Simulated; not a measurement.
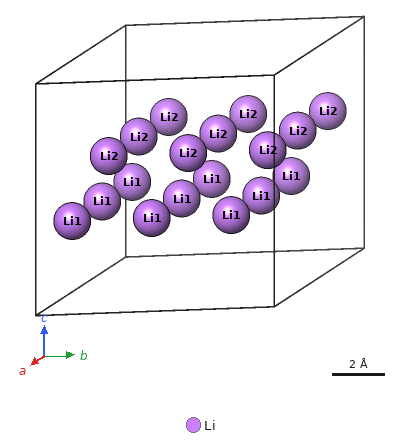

Figure 1. The structure (spheres-only view of the 3 × 3 repeat of the cell, with the vacuum cut short, seen slightly off an axis; atoms are numbered from 1 in the order of the input).

**Run report: Li, single-point calculation**

The run: single-point calculation of Li (2 atoms in the cell). Method and program: DFT, PBE, plane waves, PAW.

The structure was made by a generator, so it may or may not be a known phase. The run did not end well. Figures and captions count atoms from 1; the log counts them from 0 in places.

Input file:
```yaml
crystal:
  lattice:
    - [3.1135785884, 0.0, 0.0]
    - [-1.5567892942, 2.6964381542, 0.0]
    - [0.0, 0.0, 28.1974239333]
  atoms:
    - { symbol: Li, position: [0.6666666667, 0.3333333333, 0.2250472118] }
    - { symbol: Li, position: [0.3333333333, 0.6666666667, 0.3069162767] }
  periodic: [true, true, false]
basis:
  ecutwfc: 420
kpoints:
  mp_grid: { grid: [24, 24, 1] }
hamiltonian:
  xc: pbe
scf:
  occupations: { method: gaussian, width: 0.1 }
  lower_state_search: full
output:
  forces: true
  eigenvalues: true
  stress: true
```

Run on 1 thread of Intel Xeon (Granite Rapids), 192 GiB of memory available, shared host.

Launched with:
```bash
dft run input.yaml --threads 1 --pin off --max-ram 2048MiB --backend cpu --events-out ev --progress --plain --runs-dir out
```

Output:
```
the run goes by scf.lower_state_search full: where its kind and settings allow, a search for a lower-energy state can add stability tests and further SCF calculations, which can take many times as long as the SCF (see the manual's entry of the key); standard usually adds fewer, off none
Engine: dft, x86_64-unknown-linux-gnu
Pseudopotentials: kind: paw
Pseudopotential: Li, paw, valence charge 3, recommended cutoff 420 eV (normal), Li.paw
Functional definition: PBE
  parameter kappa = 0.804
  parameter beta = 0.06672455060314922
  exchange = pbe_x(kappa = kappa, mu = beta*pi^2/3)
  correlation = pbe_c(beta = beta)
Crystal: 2 atoms, lattice volume = 236.734 Å³
Basis set: ecut = 420 eV, 4607 PW (Γ), exchange–correlation on 48×48×384 points (8 copies of the dense FFT grid, shifted against one another)
Bands: 7, of which v1, the nominal top of the filled ones, is band 3 counted from 1 (2 counted from 0)
Symmetry: 12 space group operations
Space group: P-3m1 (ITA 164), of the structure as read, at distance tolerance 6.2e-5 Å
k-points: 61 of 576
Non-local potential: Li, projectors of the file, l = 0: 3, l = 1: 2, l = 2: 1
PAW form: soft (Blöchl's): semilocal exchange-correlation on the pseudo side does not see the compensation charge
PAW one-centre angular grid: Li, 110 points (default); XC on 64 Gauss nodes
Initial density: superposition of atomic densities (neutral atoms: chi_scale 0, normalization atom), corrected by the library's trained network
Initial wavefunctions: pseudopotential atomic-orbital guess
Functional: x = pbe(κ = 0.804, μ = 0.2195149727645171), c = pbe(β = 0.06672455060314922)
SCF iter   1: F=—  HF=-408.873256 eV  |F-HF|=—  |Δ(HF+E_count)|=         —  Δρ=3.65e-4  dr2=2.79e-3  ethr=1.77e-3  ⟨swp⟩=6.7  Hψ=4271  notcnv=0
preconditioner: auto → LDOS  [metal: Δε(μ)=0.025 eV  Ē_g=4.402 eV  σ=0.100 eV  W_gap=0.14  n_scr=12 (ndim 8)  ℏωp=3.4 eV  f_vac=0.712  D(μ)=1.14/eV (n_scr^D=8)  β→1.0]
SCF iter   2: F=—  HF=-408.872740 eV  |F-HF|=—  |Δ(HF+E_count)|=   5.16e-4  Δρ=1.61e-4  dr2=1.63e-4  ethr=4.65e-5  ⟨swp⟩=1.7  Hψ=1021  notcnv=0
SCF iter   3: F=—  HF=-408.872859 eV  |F-HF|=—  |Δ(HF+E_count)|=   1.19e-4  Δρ=5.38e-5  dr2=5.10e-5  ethr=2.72e-6  ⟨swp⟩=1.8  Hψ=549  notcnv=0
SCF iter   4: F=—  HF=-408.872863 eV  |F-HF|=—  |Δ(HF+E_count)|=   4.14e-6  Δρ=1.04e-5  dr2=8.36e-7  ethr=8.50e-7  ⟨swp⟩=1.3  Hψ=438  notcnv=0
iter 5 did not close the SCF: its close was put off for the readings that it lacked (scf_convergence_deferred on its scf_iter line)
SCF iter   5: F=-408.872864 eV  HF=-408.872864 eV  |F-HF|=6.19e-8  |Δ(HF+E_count)|=   1.01e-6  Δρ=2.55e-6  dr2=2.73e-8  ethr=1.39e-8  ⟨swp⟩=1.9  Hψ=498  notcnv=0
SCF iter   6: F=-408.872865 eV  HF=-408.872865 eV  |F-HF|=1.90e-9  |Δ(HF+E_count)|=   6.82e-8  Δρ=2.49e-7  dr2=1.06e-10  ethr=4.54e-10  ⟨swp⟩=5.3  Hψ=2307  notcnv=0
SCF 1 converged in 6 iterations: F = -408.872865 eV  dr2 = 1.06e-10
  greatest PAW one-centre occupation: 1.000 electrons in one spin orbital (limit 2), on the Li atom at site 1 (counted from 0), in its partial waves of l = 0
Symmetry: 1 space group operations
k-points: 290 of 576 (time reversal used)
Initial density: read from a saved state, or passed on in memory by an earlier SCF of this step, an earlier step, the calling program or the single point that the run made first
iter 1 solved again at ethr=1.83e-7 eV; its pass at ethr=3.10e-3 eV (dr2=1.10e-5 eV) is discarded
SCF iter   1: F=—  HF=-408.872864 eV  |F-HF|=—  |Δ(HF+E_count)|=         —  Δρ=2.41e-7  dr2=1.04e-10  ethr=1.83e-7  ⟨swp⟩=3.3  Hψ=27119  notcnv=0
eigensolver tolerance schedule: the retry pair's looser diagonalisation over-reported the residual by 105681.61 of it (diagonalisation noise at an unbounded share of the residual, at the tolerance the schedule requests for it); recorded, not acted on — ethr = c·dr2/N_el stays at c = 1.0e-1
preconditioner: auto → LDOS  [metal: Δε(μ)=0.051 eV  Ē_g=4.416 eV  σ=0.100 eV  W_gap=0.28  n_scr=12 (ndim 8)  ℏωp=3.4 eV  f_vac=0.711  D(μ)=1.13/eV (n_scr^D=8)  β→1.0]
SCF iter   2: F=-408.872865 eV  HF=-408.872865 eV  |F-HF|=1.35e-10  |Δ(HF+E_count)|=   8.54e-9  Δρ=7.30e-8  dr2=4.14e-11  ethr=1.73e-12  ⟨swp⟩=4.0  Hψ=5051  notcnv=0
SCF 2 converged in 2 iterations: F = -408.872865 eV  dr2 = 4.14e-11
Step cancelled. What follows is not a result of the run: it is the report of the last solve that finished, which converged after 2 SCF iterations.
Free energy (F): -408.872865 eV
Harris-Foulkes:  -408.872865 eV  (|F-HF|=1.35e-10)
Internal energy: -408.867231 eV  (E = F + TS)
E sigma→0 (E₀):  -408.870048 eV
Entropy (-TS):   -0.005633 eV (-2.817 meV/atom)
Fermi energy:    -3.385150 eV
--- Per-component energies (eV) ---
  E_band       = -210.303138
  E_kinetic    = 41.847845
  E_local      = -2445.220707  (includes V_loc(G=0)·N_el)
  E_nonlocal   = -66.509974
  E_hartree    = 1154.959928
  E_xc         = -19.532638
  E_vxc        = -25.121637  (∫ρ·V_xc dr)
  E_paw        = -41.996603  (= ΣΔE_a)
  E_vpaw       = -25.218310  (= ΣTr[D̂ρ^β])
  E_aug_tail   = 0.000031  (compensation charges beyond the density's cutoff)
  E_ewald      = 967.584887
  E_smearing   = -0.005633  (= −TS)
  E_closure    = -0.000000  (closes the sum)
  Σ components = -408.872865   (vs F -408.872865, Δ=0.00e0)
End of that report.
Error: SIGTERM received: cancelled by the caller after 8 completed passes of a stability check
```

Outcome:

| quantity | value |
| --- | --- |
| outcome | stopped at the time limit |
| wall time | 48 s |
| peak memory | 1.2 GiB |

Settings chosen away from the usual ones: scf.lower_state_search set to full. The run was cut off by its time limit, so the output is incomplete.
